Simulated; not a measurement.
# Sc2GaN2: from a guess to a relaxed structure, part 2 of 3

Where does this trial cell of Sc2GaN2 go when cell and atoms are let free?

DFT PBE, scalar-relativistic, plane waves, PAW. Earlier steps stand in the parts before.

## (4) A loose first relaxation

The input, input.yaml:

```yaml
crystal:
  lattice:
    - [3.54018598, 0.0, 0.0]
    - [0.0, 3.54018598, 0.0]
    - [0.0, 0.0, 4.10861007]
  atoms:
    - { symbol: Sc, position: [0.5, 0.5, 0.5] }
    - { symbol: Sc, position: [0.5, 0.5, 0.0] }
    - { symbol: Ga, position: [0.0, 0.0, 0.0] }
    - { symbol: "N", position: [0.5, 0.5, 0.20546019] }
    - { symbol: "N", position: [0.5, 0.5, 0.79453981] }
basis:
  ecutwfc: 420
kpoints:
  mp_grid: { grid: [6, 6, 4] }
hamiltonian:
  xc: pbe
scf:
  occupations: { method: gaussian, width: 0.1 }
  lower_state_search: "off"
output:
  forces: true
  stress: true
  eigenvalues: true
relax:
  adjacent_minimum: "off"
  f_tol: 0.04
  max_steps: 70
  cell: { stress_tol: 0.4 }
```

Launch:

```
> dft run input.yaml --threads 1 --pin off --max-ram 2560MiB --backend cpu --events-out ev --progress --plain --runs-dir out
```

The program printed:

```text
Warning: RAYON_NUM_THREADS=1 ignored (pool sized by the plan → 1); use --threads N
Engine: dft, x86_64-unknown-linux-gnu
Pseudopotentials: kind: paw
Pseudopotential: Sc, paw, valence charge 11, recommended cutoff 420 eV (normal), Sc.paw
Pseudopotential: Ga, paw, valence charge 13, recommended cutoff 420 eV (normal), Ga.paw
Pseudopotential: N, paw, valence charge 5, recommended cutoff 420 eV (normal), N.paw
Functional definition: PBE
  parameter kappa = 0.804
  parameter beta = 0.06672455060314922
  exchange = pbe_x(kappa = kappa, mu = beta*pi^2/3)
  correlation = pbe_c(beta = beta)
Crystal: 5 atoms, lattice volume = 51.493 Å³
Basis set: ecut = 420 eV, 993 PW (Γ), exchange–correlation on 48×48×60 points (8 copies of the dense FFT grid, shifted against one another)
Bands: 28, of which v1, the nominal top of the filled ones, is band 23 counted from 1 (22 counted from 0)
Symmetry: 16 space group operations
Space group: P4/mmm (ITA 123), of the structure as read, at distance tolerance 3.7e-5 Å
k-points: 30 of 144
Non-local potential: Sc, projectors of the file, l = 0: 3, l = 1: 2, l = 2: 3, l = 3: 1
Non-local potential: Ga, projectors of the file, l = 0: 2, l = 1: 2, l = 2: 3, l = 3: 1
Non-local potential: N, projectors of the file, l = 0: 2, l = 1: 2, l = 2: 1
PAW form: soft (Blöchl's): semilocal exchange-correlation on the pseudo side does not see the compensation charge
PAW one-centre angular grid: Sc, 590 points (default); XC on 64 Gauss nodes
PAW one-centre angular grid: Ga, 590 points (default); XC on 64 Gauss nodes
PAW one-centre angular grid: N, 110 points (default); XC on 64 Gauss nodes
Initial density: superposition of atomic densities (neutral atoms: chi_scale 0, normalization atom), corrected by the library's trained network
Initial wavefunctions: pseudopotential atomic-orbital guess
Functional: x = pbe(κ = 0.804, μ = 0.2195149727645171), c = pbe(β = 0.06672455060314922)
SCF iter   1: F=—  HF=-38356.399303 eV  |F-HF|=—  |Δ(HF+E_count)|=         —  Δρ=1.12e1  dr2=4.19e4  ethr=1.77e-3  ⟨swp⟩=56.2  Hψ=23734  notcnv=0  defer=3
preconditioner: auto → LDOS  [metal: Δε(μ)=0.053 eV  Ē_g=19.728 eV  σ=0.100 eV  W_gap=0.27  n_scr=18 (ndim 8)  ℏωp=13.7 eV  f_vac=0.373  D(μ)=1.39/eV (n_scr^D=6)  β→1.0]
SCF iter   2: F=—  HF=-17641.538316 eV  |F-HF|=—  |Δ(HF+E_count)|=    2.07e4  Δρ=6.49e0  dr2=2.20e4  ethr=1.77e-3  ⟨swp⟩=43.5  Hψ=39003  notcnv=11  defer=150
SCF iter   3: F=—  HF=-11728.454354 eV  |F-HF|=—  |Δ(HF+E_count)|=    5.91e3  Δρ=3.45e0  dr2=8.67e3  ethr=1.77e-3  ⟨swp⟩=21.4  Hψ=17998  notcnv=0  defer=55
SCF iter   4: F=—  HF=-8988.285142 eV  |F-HF|=—  |Δ(HF+E_count)|=    2.74e3  Δρ=2.12e0  dr2=2.67e3  ethr=1.77e-3  ⟨swp⟩=16.8  Hψ=12862  notcnv=0  defer=94
SCF iter   5: F=—  HF=-8949.708897 eV  |F-HF|=—  |Δ(HF+E_count)|=    3.86e1  Δρ=1.20e0  dr2=6.87e2  ethr=1.77e-3  ⟨swp⟩=15.2  Hψ=10490  notcnv=0  defer=54
SCF iter   6: F=—  HF=-8668.354102 eV  |F-HF|=—  |Δ(HF+E_count)|=    2.81e2  Δρ=5.62e-1  dr2=8.93e1  ethr=1.77e-3  ⟨swp⟩=13.3  Hψ=7066  notcnv=0  defer=64
SCF iter   7: F=—  HF=-8659.328884 eV  |F-HF|=—  |Δ(HF+E_count)|=    9.03e0  Δρ=3.35e-1  dr2=5.09e1  ethr=1.77e-3  ⟨swp⟩=8.4  Hψ=3290  notcnv=0  defer=35
SCF iter   8: F=—  HF=-8654.673198 eV  |F-HF|=—  |Δ(HF+E_count)|=    4.66e0  Δρ=1.30e-1  dr2=1.02e1  ethr=1.77e-3  ⟨swp⟩=10.4  Hψ=3900  notcnv=0  defer=38
SCF iter   9: F=—  HF=-8651.059583 eV  |F-HF|=—  |Δ(HF+E_count)|=    3.61e0  Δρ=5.94e-2  dr2=1.30e0  ethr=1.77e-3  ⟨swp⟩=7.4  Hψ=2934  notcnv=0  defer=25
SCF iter  10: F=—  HF=-8650.893485 eV  |F-HF|=—  |Δ(HF+E_count)|=   1.66e-1  Δρ=2.97e-2  dr2=4.78e-1  ethr=1.77e-3  ⟨swp⟩=3.9  Hψ=1318  notcnv=0  defer=27
SCF iter  11: F=—  HF=-8650.795189 eV  |F-HF|=—  |Δ(HF+E_count)|=   9.83e-2  Δρ=7.33e-3  dr2=1.43e-2  ethr=1.06e-3  ⟨swp⟩=4.1  Hψ=1567  notcnv=0  defer=27
SCF iter  12: F=—  HF=-8650.792917 eV  |F-HF|=—  |Δ(HF+E_count)|=   2.27e-3  Δρ=4.48e-3  dr2=6.48e-3  ethr=3.18e-5  ⟨swp⟩=2.5  Hψ=1460  notcnv=0  defer=23
SCF iter  13: F=—  HF=-8650.792072 eV  |F-HF|=—  |Δ(HF+E_count)|=   8.46e-4  Δρ=1.12e-3  dr2=7.28e-4  ethr=1.44e-5  ⟨swp⟩=2.1  Hψ=1200  notcnv=0  defer=22
SCF iter  14: F=—  HF=-8650.791867 eV  |F-HF|=—  |Δ(HF+E_count)|=   2.04e-4  Δρ=3.46e-4  dr2=6.81e-5  ethr=1.62e-6  ⟨swp⟩=2.3  Hψ=1245  notcnv=0  defer=22
SCF iter  15: F=—  HF=-8650.791649 eV  |F-HF|=—  |Δ(HF+E_count)|=   2.18e-4  Δρ=8.27e-5  dr2=3.43e-6  ethr=1.51e-7  ⟨swp⟩=2.3  Hψ=1240  notcnv=0  defer=22
SCF iter  16: F=—  HF=-8650.791648 eV  |F-HF|=—  |Δ(HF+E_count)|=   4.92e-7  Δρ=2.31e-5  dr2=2.25e-7  ethr=7.62e-9  ⟨swp⟩=2.5  Hψ=1450  notcnv=0  defer=22
SCF iter  17: F=-8650.791648 eV  HF=-8650.791648 eV  |F-HF|=4.58e-10  |Δ(HF+E_count)|=   1.23e-7  Δρ=5.39e-6  dr2=1.25e-8  ethr=2.22e-10  ⟨swp⟩=15.4  Hψ=5997  notcnv=0
SCF 1 converged in 17 iterations: F = -8650.791648 eV  dr2 = 1.25e-8
relax step   1: F+E_penalty+E_count = -8650.79164835 eV  Δ(F+E_penalty+E_count) = +0.000e0 eV  max|allowed force component| = 2.977e2 eV/Å  Δτ_max = 0.0000 Å  P = +775.182 GPa  Ω = 51.493 Å³  (17 SCF iters, dr2 threshold 1.00e-7 eV, accepted)
[... from here on, the SCF cycles and remarks between the steps are left out ...]
relax step   2: F+E_penalty+E_count = -8728.17157146 eV  Δ(F+E_penalty+E_count) = -7.738e1 eV  max|allowed force component| = 1.982e1 eV/Å  Δτ_max = 0.1667 Å  P = +484.892 GPa  Ω = 54.036 Å³  energy of the carried Pulay correction = -4.985e-2 eV  (10 SCF iters, dr2 threshold 5.00e-7 eV, accepted)
relax step   3: F+E_penalty+E_count = -8747.50303344 eV  Δ(F+E_penalty+E_count) = -1.933e1 eV  max|allowed force component| = 1.099e1 eV/Å  Δτ_max = 0.0051 Å  P = +370.216 GPa  Ω = 56.761 Å³  energy of the carried Pulay correction = -1.007e-1 eV  (9 SCF iters, dr2 threshold 5.00e-7 eV, accepted)
relax step   4: F+E_penalty+E_count = -8762.25989797 eV  Δ(F+E_penalty+E_count) = -1.476e1 eV  max|allowed force component| = 4.217e0 eV/Å  Δτ_max = 0.0059 Å  P = +289.353 GPa  Ω = 59.516 Å³  energy of the carried Pulay correction = -1.495e-1 eV  (9 SCF iters, dr2 threshold 5.00e-7 eV, accepted)
relax step   5: F+E_penalty+E_count = -8773.80285574 eV  Δ(F+E_penalty+E_count) = -1.154e1 eV  max|allowed force component| = 1.675e0 eV/Å  Δτ_max = 0.0036 Å  P = +231.225 GPa  Ω = 62.344 Å³  energy of the carried Pulay correction = -1.972e-1 eV  (8 SCF iters, dr2 threshold 5.00e-7 eV, accepted)
relax step   6: F+E_penalty+E_count = -8783.04842662 eV  Δ(F+E_penalty+E_count) = -9.246e0 eV  max|allowed force component| = 8.907e-1 eV/Å  Δτ_max = 0.0026 Å  P = +183.410 GPa  Ω = 65.354 Å³  energy of the carried Pulay correction = -2.455e-1 eV  (8 SCF iters, dr2 threshold 5.00e-7 eV, accepted)
relax step   7: F+E_penalty+E_count = -8790.24271724 eV  Δ(F+E_penalty+E_count) = -7.194e0 eV  max|allowed force component| = 7.321e-1 eV/Å  Δτ_max = 0.0025 Å  P = +144.815 GPa  Ω = 68.467 Å³  energy of the carried Pulay correction = -2.930e-1 eV  (9 SCF iters, dr2 threshold 5.00e-7 eV, accepted)
relax step   8: F+E_penalty+E_count = -8796.18964079 eV  Δ(F+E_penalty+E_count) = -5.947e0 eV  max|allowed force component| = 7.933e-1 eV/Å  Δτ_max = 0.0045 Å  P = +109.319 GPa  Ω = 73.515 Å³  energy of the carried Pulay correction = -3.650e-1 eV  (9 SCF iters, dr2 threshold 5.00e-7 eV, accepted)
relax step   9: F+E_penalty+E_count = -8800.50590665 eV  Δ(F+E_penalty+E_count) = -4.316e0 eV  max|allowed force component| = 1.038e0 eV/Å  Δτ_max = 0.0049 Å  P = +82.670 GPa  Ω = 76.821 Å³  energy of the carried Pulay correction = -4.092e-1 eV  (10 SCF iters, dr2 threshold 5.00e-7 eV, accepted)
relax step  10: F+E_penalty+E_count = -8803.69695409 eV  Δ(F+E_penalty+E_count) = -3.191e0 eV  max|allowed force component| = 6.669e-1 eV/Å  Δτ_max = 0.0069 Å  P = +58.638 GPa  Ω = 80.224 Å³  energy of the carried Pulay correction = -4.524e-1 eV  (10 SCF iters, dr2 threshold 5.00e-7 eV, accepted)
relax step  11: F+E_penalty+E_count = -8805.85117901 eV  Δ(F+E_penalty+E_count) = -2.154e0 eV  max|allowed force component| = 2.873e-2 eV/Å  Δτ_max = 0.0071 Å  P = +36.949 GPa  Ω = 83.723 Å³  energy of the carried Pulay correction = -4.947e-1 eV  (9 SCF iters, dr2 threshold 5.00e-7 eV, accepted)
relax step  12: F+E_penalty+E_count = -8807.13315071 eV  Δ(F+E_penalty+E_count) = -1.282e0 eV  max|allowed force component| = 9.693e-1 eV/Å  Δτ_max = 0.0022 Å  P = +19.175 GPa  Ω = 87.044 Å³  energy of the carried Pulay correction = -5.329e-1 eV  (9 SCF iters, dr2 threshold 5.00e-7 eV, accepted)
relax step  13: F+E_penalty+E_count = -8807.69039817 eV  Δ(F+E_penalty+E_count) = -5.572e-1 eV  max|allowed force component| = 6.238e-2 eV/Å  Δτ_max = 0.0226 Å  P = +8.201 GPa  Ω = 85.215 Å³  energy of the carried Pulay correction = -5.121e-1 eV  (9 SCF iters, dr2 threshold 5.00e-7 eV, accepted)
relax step  14: F+E_penalty+E_count = -8807.71382422 eV  Δ(F+E_penalty+E_count) = -2.343e-2 eV  max|allowed force component| = 2.587e-1 eV/Å  Δτ_max = 0.0025 Å  P = -1.776 GPa  Ω = 90.704 Å³  energy of the carried Pulay correction = -5.731e-1 eV  (9 SCF iters, dr2 threshold 5.00e-7 eV, accepted)
relax step  15: F+E_penalty+E_count = -8807.73041703 eV  Δ(F+E_penalty+E_count) = -1.659e-2 eV  max|allowed force component| = 9.047e-2 eV/Å  Δτ_max = 0.0018 Å  P = +0.169 GPa  Ω = 89.695 Å³  energy of the carried Pulay correction = -5.622e-1 eV  (8 SCF iters, dr2 threshold 5.00e-7 eV, accepted)
relax step  16: F+E_penalty+E_count = -8807.73124988 eV  Δ(F+E_penalty+E_count) = -8.329e-4 eV  max|allowed force component| = 5.920e-2 eV/Å  Δτ_max = 0.0004 Å  P = +0.119 GPa  Ω = 89.635 Å³  energy of the carried Pulay correction = -5.616e-1 eV  (5 SCF iters, dr2 threshold 5.00e-7 eV, accepted)
relax step  17: F+E_penalty+E_count = -8807.73114242 eV  Δ(F+E_penalty+E_count) = +1.075e-4 eV  max|allowed force component| = 1.564e-3 eV/Å  Δτ_max = 0.0008 Å  P = +0.001 GPa  Ω = 89.654 Å³  energy of the carried Pulay correction = -5.618e-1 eV  (6 SCF iters, dr2 threshold 2.19e-7 eV, accepted)
relax step  18: F+E_penalty+E_count = -8814.97535550 eV  Δ(F+E_penalty+E_count) = -7.244e0 eV  max|allowed force component| = 2.374e-1 eV/Å  Δτ_max = 0.0000 Å  P = +44.064 GPa  Ω = 89.654 Å³  stress off target by 1.07e2 GPa  SCF on the basis re-selected at this cell (its energy is not comparable with the rows above)  (11 SCF iters)
relax step  19: F+E_penalty+E_count = -8816.72517005 eV  Δ(F+E_penalty+E_count) = -1.750e0 eV  max|allowed force component| = 3.414e-1 eV/Å  Δτ_max = 0.0021 Å  P = +32.603 GPa  Ω = 94.487 Å³  energy of the carried Pulay correction = -7.089e-3 eV  (9 SCF iters, dr2 threshold 5.00e-7 eV, accepted)
relax step  20: F+E_penalty+E_count = -8818.02864855 eV  Δ(F+E_penalty+E_count) = -1.303e0 eV  max|allowed force component| = 6.683e-3 eV/Å  Δτ_max = 0.0030 Å  P = +24.528 GPa  Ω = 99.687 Å³  energy of the carried Pulay correction = -1.826e-2 eV  (8 SCF iters, dr2 threshold 5.00e-7 eV, accepted)
relax step  21: F+E_penalty+E_count = -8819.00903004 eV  Δ(F+E_penalty+E_count) = -9.804e-1 eV  max|allowed force component| = 7.296e-2 eV/Å  Δτ_max = 0.0011 Å  P = +17.551 GPa  Ω = 105.129 Å³  energy of the carried Pulay correction = -3.297e-2 eV  (8 SCF iters, dr2 threshold 5.00e-7 eV, accepted)
relax step  22: F+E_penalty+E_count = -8819.67752009 eV  Δ(F+E_penalty+E_count) = -6.685e-1 eV  max|allowed force component| = 1.293e-1 eV/Å  Δτ_max = 0.0013 Å  P = +10.818 GPa  Ω = 111.148 Å³  energy of the carried Pulay correction = -4.810e-2 eV  (8 SCF iters, dr2 threshold 5.00e-7 eV, accepted)
relax step  23: F+E_penalty+E_count = -8820.06841327 eV  Δ(F+E_penalty+E_count) = -3.909e-1 eV  max|allowed force component| = 9.797e-2 eV/Å  Δτ_max = 0.0037 Å  P = +4.725 GPa  Ω = 118.708 Å³  energy of the carried Pulay correction = -6.546e-2 eV  (7 SCF iters, dr2 threshold 5.00e-7 eV, accepted)
relax step  24: F+E_penalty+E_count = -8820.15022649 eV  Δ(F+E_penalty+E_count) = -8.181e-2 eV  max|allowed force component| = 6.627e-2 eV/Å  Δτ_max = 0.0013 Å  P = -0.982 GPa  Ω = 128.909 Å³  energy of the carried Pulay correction = -8.662e-2 eV  (7 SCF iters, dr2 threshold 5.00e-7 eV, accepted)
relax step  25: F+E_penalty+E_count = -8820.16008992 eV  Δ(F+E_penalty+E_count) = -9.863e-3 eV  max|allowed force component| = 1.435e-2 eV/Å  Δτ_max = 0.0006 Å  P = -0.006 GPa  Ω = 126.827 Å³  energy of the carried Pulay correction = -8.249e-2 eV  (6 SCF iters, dr2 threshold 5.00e-7 eV, accepted)
relax step  26: F+E_penalty+E_count = -8820.40888663 eV  Δ(F+E_penalty+E_count) = -2.488e-1 eV  max|allowed force component| = 8.507e-5 eV/Å  Δτ_max = 0.0000 Å  P = +2.110 GPa  Ω = 126.827 Å³  stress off target by 3.46e0 GPa  SCF on the basis re-selected at this cell (its energy is not comparable with the rows above)  (8 SCF iters)
relax step  27: F+E_penalty+E_count = -8820.43981633 eV  Δ(F+E_penalty+E_count) = -3.093e-2 eV  max|allowed force component| = 4.015e-3 eV/Å  Δτ_max = 0.0002 Å  P = +0.597 GPa  Ω = 131.886 Å³  energy of the carried Pulay correction = -5.490e-3 eV  (7 SCF iters, dr2 threshold 5.00e-7 eV, accepted)
relax step  28: F+E_penalty+E_count = -8820.44085072 eV  Δ(F+E_penalty+E_count) = -1.034e-3 eV  max|allowed force component| = 2.366e-2 eV/Å  Δτ_max = 0.0003 Å  P = +0.097 GPa  Ω = 135.077 Å³  energy of the carried Pulay correction = -9.791e-3 eV  (6 SCF iters, dr2 threshold 5.00e-7 eV, accepted)
relax step  29: F+E_penalty+E_count = -8820.45093445 eV  Δ(F+E_penalty+E_count) = -1.008e-2 eV  max|allowed force component| = 2.415e-2 eV/Å  Δτ_max = 0.0000 Å  P = +0.104 GPa  Ω = 135.077 Å³  stress off target by 2.72e-1 GPa  SCF on the basis re-selected at this cell (its energy is not comparable with the rows above)  (7 SCF iters)
basis re-selected at this cell: Δ(F+E_penalty+E_count) = -1.008e-2 eV, ΔP = +0.007 GPa vs the last step (what re-selecting the basis moved, of the pressure what is left beyond the Pulay correction that the steps carried, after the strain that the cell walked since its last selection, with what the two solves' SCF thresholds leave and, on support functions, any second-order correction that the steps lacked; it is no measure of the basis error at this ecutwfc). This SCF's stress stands 2.72e-1 GPa from its target on what of the cell is left free (relax.cell.stress_tol is 4.00e-1 GPa) and its largest allowed force component is 2.42e-2 eV/Å (relax.f_tol is 4.00e-2 eV/Å): within both
SCF converged after 7 iterations
Free energy (F): -8820.450934 eV
Harris-Foulkes:  -8820.450934 eV  (|F-HF|=1.31e-10)
Internal energy: -8820.445776 eV  (E = F + TS)
E sigma→0 (E₀):  -8820.448355 eV
Entropy (-TS):   -0.005159 eV (-1.032 meV/atom)
Fermi energy:    3.694462 eV
--- Per-component energies (eV) ---
  E_band       = -587.360927
  E_kinetic    = 890.266830
  E_local      = -5620.146211  (includes V_loc(G=0)·N_el)
  E_nonlocal   = 677.687813
  E_hartree    = 2299.346785
  E_xc         = -394.673676
  E_vxc        = -463.867476  (∫ρ·V_xc dr)
  E_paw        = -4147.191526  (= ΣΔE_a)
  E_vpaw       = -669.995815  (= ΣTr[D̂ρ^β])
  E_aug_tail   = 0.000063  (compensation charges beyond the density's cutoff)
  E_ewald      = -2525.735854
  E_smearing   = -0.005159  (= −TS)
  E_closure    = -0.000000  (closes the sum)
  Σ components = -8820.450934   (vs F -8820.450934, Δ=0.00e0)
--- Forces (eV/Å), atoms counted from 1 ---
  atom   1  Sc     0.00000000     0.00000000     0.00000000
  atom   2  Sc     0.00000000     0.00000000     0.00000000
  atom   3  Ga     0.00000000     0.00000000     0.00000000
  atom   4  N     -0.00000000     0.00000000     0.02415498
  atom   5  N      0.00000000    -0.00000000    -0.02415498
  max |Σ_I F_I| component: 6.94e-18 eV/Å
--- Stress (GPa, compression-positive) ---
        0.020067      -0.000000       0.000000
       -0.000000       0.020067       0.000000
        0.000000       0.000000       0.272129
  P = ⅓ Tr σ = 0.1041 GPa (1.041 kbar)
--- Band table (eV; the first three rows and the last of 30) ---
  k-point 0: bands = ["-45.6303", "-44.7851", "-24.4963", "-24.4963", "-24.0487", "-23.6064", "-23.6064", "-23.3223", "-11.3583", "-11.3207", "-11.3207", "-11.3105", "-11.2912", "-8.6858", "-7.2998", "-2.4460", "0.5288", "2.1613", "2.1613", "3.1300", "3.2187", "3.2187", "3.8941", "4.8188", "5.1129", "5.1970", "6.0501", "6.3250"]
[... 3 lines left out ...]
--- Relaxed structure (26 steps of the walk, 26 accepted, 3 SCFs on fresh bases) ---
  F+E_penalty+E_count = -8820.45093445 eV   max|allowed force component| = 2.415e-2 eV/Å   (the final SCF, on the basis selected at the relaxed cell)
  cell:  # Å, volume = 135.0773 Å³
    - [4.167735015582245, -7.983209496526035e-33, -4.9714694603078034e-33]
    - [-5.005121211941154e-33, 4.167735015582245, -1.6358008967010707e-34]
    - [-4.7594468451913565e-33, -1.8984505544821828e-34, 7.776462790628552]
  atoms:
    - { symbol: Sc, position: [0.5, 0.5, 0.49999999999999994] }
    - { symbol: Sc, position: [0.5, 0.5, 1.0819301008018427e-19] }
    - { symbol: Ga, position: [-5.981184152990418e-34, 1.6584160670039006e-34, 1.0819301008018436e-19] }
    - { symbol: N, position: [0.5, 0.5, 0.25213177902084283] }
    - { symbol: N, position: [0.5, 0.5, 0.7478682209791572] }
```

It took 86 s on 1 thread of Intel Xeon Gold 6455B (Sapphire Rapids), shared host; peak memory 0.5 GiB.

The steps of the relaxation:

```
step  energy from step 1 (eV/cell)  largest force component (eV/Å)  pressure (GPa)  volume (Å³)
   1                        0.0000                        297.7359          775.18        51.49
   2                      -77.3799                         19.8170          484.89        54.04
   3                      -96.7114                         10.9898          370.22        56.76
   4                     -111.4682                          4.2173          289.35        59.52
   5                     -123.0112                          1.6748          231.22        62.34
   6                     -132.2568                          0.8907          183.41        65.35
   7                     -139.4511                          0.7321          144.82        68.47
   8                     -145.3980                          0.7933          109.32        73.52
   9                     -149.7143                          1.0378           82.67        76.82
  10                     -152.9053                          0.6669           58.64        80.22
  11                     -155.0595                          0.0287           36.95        83.72
  12                     -156.3415                          0.9693           19.17        87.04
  13                     -156.8988                          0.0624            8.20        85.22
  14                     -156.9222                          0.2587           -1.78        90.70
  15                     -156.9388                          0.0905            0.17        89.69
  16                     -156.9396                          0.0592            0.12        89.64
  17                     -156.9395                          0.0016            0.00        89.65
  18                     -164.1837                          0.2374           44.06        89.65
  19                     -165.9335                          0.3414           32.60        94.49
  20                     -167.2370                          0.0067           24.53        99.69
  21                     -168.2174                          0.0730           17.55       105.13
  22                     -168.8859                          0.1293           10.82       111.15
  23                     -169.2768                          0.0980            4.73       118.71
  24                     -169.3586                          0.0663           -0.98       128.91
  25                     -169.3684                          0.0143           -0.01       126.83
  26                     -169.6172                          0.0001            2.11       126.83
  27                     -169.6482                          0.0040            0.60       131.89
  28                     -169.6492                          0.0237            0.10       135.08
  29                     -169.6593                          0.0242            0.10       135.08
```

Step 1 is the start. Steps 18, 26, 29 each repeat the geometry before them on a plane-wave basis chosen anew, so the energy can jump there without any move.

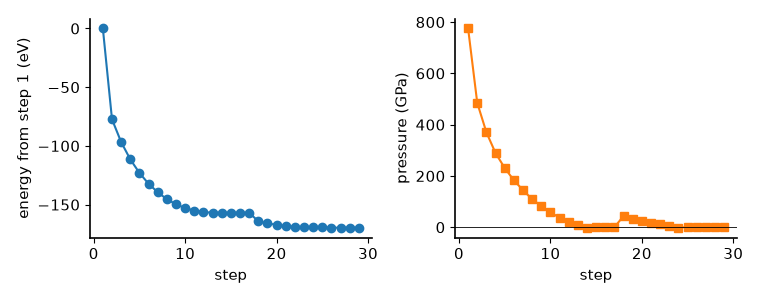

Energy and pressure along the relaxation.

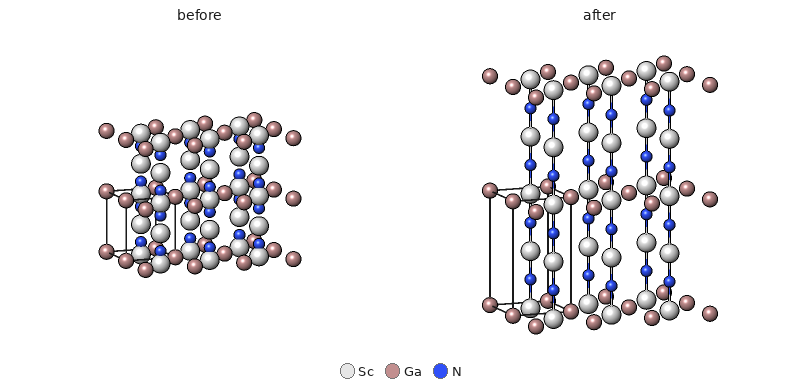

Before and after, at one scale.

|  | before | after | change |
| --- | --- | --- | --- |
| a (Å) | 3.540 | 4.168 | +17.7 % |
| b (Å) | 3.540 | 4.168 | +17.7 % |
| c (Å) | 4.109 | 7.776 | +89.3 % |
| volume (Å³/atom) | 10.30 | 27.02 | +162.3 % |
| shortest distance (Å) | 0.844 | 1.928 | +128.3 % |
| space group (0.01 Å) | P4/mmm | P4/mmm | same |

Forces and stress were held to the start's 16 operations: a distortion of lower symmetry was not tested.

(Part 2 of 3 ends here.)
